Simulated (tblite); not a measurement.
Run report: CH6Al (charge −1), nudged elastic band

- system: CH6Al, charge −1, SMILES [H][Al-]([H])([H])[CH3]
- method: GFN1-xTB, R-SCC (tblite 0.8.0)

The geometry comes from this level: GFN2-xTB.

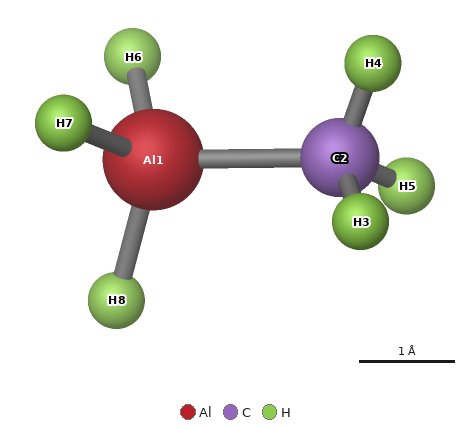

**Figure 1.** The input geometry (ball-and-stick view, seen at a tilt; atoms are numbered from 1 in the order of the input). Sticks mark near contacts.

**The input (script.py)**
```python
# GFN1-xTB nudged elastic band with ASE
import json
import numpy as np
from ase.io import read
from tblite.ase import TBLite
from ase.units import kJ, mol as mol_
from ase.units import Debye
from ase.optimize import BFGS
from ase.mep import NEB
from ase.optimize import LBFGS

system = read("input.xyz")
start = system.get_positions()

system.calc = TBLite(method="GFN1-xTB", charge=-1, accuracy=0.1, verbosity=0)
BFGS(system, logfile=None).run(fmax=0.01, steps=300)
end = system.copy()
ids, moving = [4, 1, 0, 7], [5, 6, 7]
end.rotate_dihedral(*ids, 120, indices=moving)
end.calc = TBLite(method="GFN1-xTB", charge=-1, accuracy=0.1, verbosity=0)
BFGS(end, logfile=None).run(fmax=0.01, steps=300)
print(f"dihedral: start {system.get_dihedral(*ids):.1f}, end {end.get_dihedral(*ids):.1f} degrees")
images = [system]
span = (end.get_dihedral(*ids) - system.get_dihedral(*ids)) % 360
for n in range(1, 10):
    im = system.copy()
    im.rotate_dihedral(*ids, span * n / 10, indices=moving)
    im.calc = TBLite(method="GFN1-xTB", charge=-1, accuracy=0.1, verbosity=0)
    images.append(im)
images.append(end)
neb = NEB(images, k=0.1, climb=True, method="eb", remove_rotation_and_translation=True)
opt = LBFGS(neb, logfile="-")
done = opt.run(fmax=0.05, steps=200)
e = np.array([im.get_potential_energy() for im in images])
print("converged:", done)
print("image  dihedral   E - E(start)/(kJ/mol)")
for n, im in enumerate(images):
    print(f"{n:4d} {im.get_dihedral(*ids):9.1f} {(e[n] - e[0]) / (kJ / mol_):14.5f}")
print(f"barrier forward {(e.max() - e[0]) / (kJ / mol_):.5f}, backward {(e.max() - e[-1]) / (kJ / mol_):.5f} kJ/mol")
json.dump(dict(energy=system.get_potential_energy(), forces=system.get_forces().tolist(), dipole=system.get_dipole_moment().tolist(), charges=system.get_charges().tolist(),
               symbols=system.get_chemical_symbols(), start=start.tolist(), final=system.positions.tolist(), success=bool(done), scan_energies=e.tolist(), frames=[im.positions.tolist() for im in images]), open("results.json", "w"))
```

**File input.xyz**
```
8

Al    -0.002930     0.003230    -0.986600
C      0.001260    -0.004150     1.062630
H     -1.002810     0.060270     1.507470
H      0.563690     0.833970     1.501810
H      0.450090    -0.909220     1.499150
H      1.528860    -0.014950    -1.530090
H     -0.750450     1.341990    -1.520820
H     -0.787700    -1.311140    -1.533550
```

Hardware: 1 thread of Intel Xeon @ 2.50GHz (Skylake/Cascade Lake), 189 GiB of memory available, shared host.

Launch command:
```bash
python script.py
```

**The program's output**
```
dihedral: start 57.3, end 177.3 degrees
       Step     Time          Energy          fmax
LBFGS:    0 18:09:40     -186.262641        0.069877
LBFGS:    1 18:09:40     -186.262756        0.029297
converged: True
image  dihedral   E - E(start)/(kJ/mol)
   0      57.3        0.00000
   1      69.3        0.19379
   2      81.3        1.01717
   3      93.3        2.15800
   4     105.3        3.18125
   5     117.3        3.69405
   6     129.3        3.49839
   7     141.3        2.66998
   8     153.3        1.52775
   9     165.3        0.50871
  10     177.3        0.00023
barrier forward 3.69405, backward 3.69382 kJ/mol
```

**The last band as extended XYZ (Å, eV, eV/Å)**
```
8
Properties=species:S:1:pos:R:3 image=0 energy=-186.30104
Al   -0.0025    0.0032   -0.9820
C     0.0020   -0.0041    1.0741
H    -1.0058    0.0582    1.5208
H     0.5632    0.8372    1.5173
H     0.4533   -0.9110    1.5135
H     1.5075   -0.0166   -1.5501
H    -0.7398    1.3250   -1.5413
H    -0.7779   -1.2919   -1.5523
8
Properties=species:S:1:pos:R:3 image=1 energy=-186.29903
Al   -0.0025    0.0032   -0.9821
C     0.0020   -0.0041    1.0741
H    -1.0044   -0.0880    1.5203
H     0.4357    0.9091    1.5179
H     0.5792   -0.8365    1.5135
H     1.5030   -0.1143   -1.5505
H    -0.6530    1.3698   -1.5413
H    -0.8601   -1.2392   -1.5519
8
Properties=species:S:1:pos:R:3 image=2 energy=-186.29050
Al   -0.0025    0.0031   -0.9822
C     0.0021   -0.0041    1.0744
H    -0.9819   -0.2325    1.5197
H     0.2992    0.9619    1.5184
H     0.6930   -0.7447    1.5136
H     1.4921   -0.2114   -1.5509
H    -0.5634    1.4089   -1.5414
H    -0.9386   -1.1812   -1.5516
8
Properties=species:S:1:pos:R:3 image=3 energy=-186.27868
Al   -0.0025    0.0031   -0.9823
C     0.0021   -0.0041    1.0747
H    -0.9387   -0.3722    1.5192
H     0.1565    0.9944    1.5189
H     0.7923   -0.6373    1.5137
H     1.4750   -0.3076   -1.5513
H    -0.4715    1.4421   -1.5416
H    -1.0133   -1.1183   -1.5513
8
Properties=species:S:1:pos:R:3 image=4 energy=-186.26807
Al   -0.0024    0.0031   -0.9825
C     0.0021   -0.0041    1.0750
H    -0.8759   -0.5042    1.5186
H     0.0107    1.0060    1.5193
H     0.8752   -0.5168    1.5140
H     1.4517   -0.4024   -1.5516
H    -0.3777    1.4693   -1.5418
H    -1.0837   -1.0508   -1.5510
8
Properties=species:S:1:pos:R:3 image=5 energy=-186.26276
Al   -0.0024    0.0031   -0.9826
C     0.0022   -0.0041    1.0752
H    -0.7946   -0.6258    1.5180
H    -0.1354    0.9964    1.5196
H     0.9398   -0.3856    1.5143
H     1.4224   -0.4956   -1.5520
H    -0.2823    1.4904   -1.5420
H    -1.1497   -0.9788   -1.5506
8
Properties=species:S:1:pos:R:3 image=6 energy=-186.26478
Al   -0.0024    0.0031   -0.9825
C     0.0022   -0.0041    1.0751
H    -0.6968   -0.7344    1.5174
H    -0.2785    0.9660    1.5198
H     0.9849   -0.2465    1.5147
H     1.3871   -0.5867   -1.5522
H    -0.1857    1.5053   -1.5421
H    -1.2108   -0.9027   -1.5502
8
Properties=species:S:1:pos:R:3 image=7 energy=-186.27337
Al   -0.0023    0.0032   -0.9824
C     0.0022   -0.0041    1.0749
H    -0.5843   -0.8278    1.5168
H    -0.4157    0.9153    1.5199
H     1.0095   -0.1023    1.5151
H     1.3460   -0.6753   -1.5524
H    -0.0884    1.5139   -1.5423
H    -1.2669   -0.8228   -1.5497
8
Properties=species:S:1:pos:R:3 image=8 energy=-186.28521
Al   -0.0023    0.0032   -0.9823
C     0.0023   -0.0041    1.0745
H    -0.4596   -0.9041    1.5162
H    -0.5442    0.8453    1.5199
H     1.0130    0.0439    1.5156
H     1.2993   -0.7610   -1.5525
H     0.0093    1.5163   -1.5424
H    -1.3177   -0.7395   -1.5492
8
Properties=species:S:1:pos:R:3 image=9 energy=-186.29577
Al   -0.0022    0.0032   -0.9821
C     0.0023   -0.0040    1.0742
H    -0.3251   -0.9615    1.5157
H    -0.6613    0.7575    1.5198
H     0.9955    0.1892    1.5161
H     1.2471   -0.8436   -1.5526
H     0.1069    1.5123   -1.5426
H    -1.3631   -0.6530   -1.5487
8
Properties=species:S:1:pos:R:3 image=10 energy=-186.30104
Al   -0.0023    0.0032   -0.9820
C     0.0024   -0.0040    1.0741
H    -0.1837   -0.9990    1.5152
H    -0.7645    0.6538    1.5196
H     0.9571    0.3303    1.5167
H     1.1896   -0.9226   -1.5527
H     0.2041    1.5021   -1.5428
H    -1.4028   -0.5638   -1.5483
```

**Key numbers**

```tsv
quantity	value
outcome	converged
wall time	2.6 s
peak memory	0.096 GiB
```
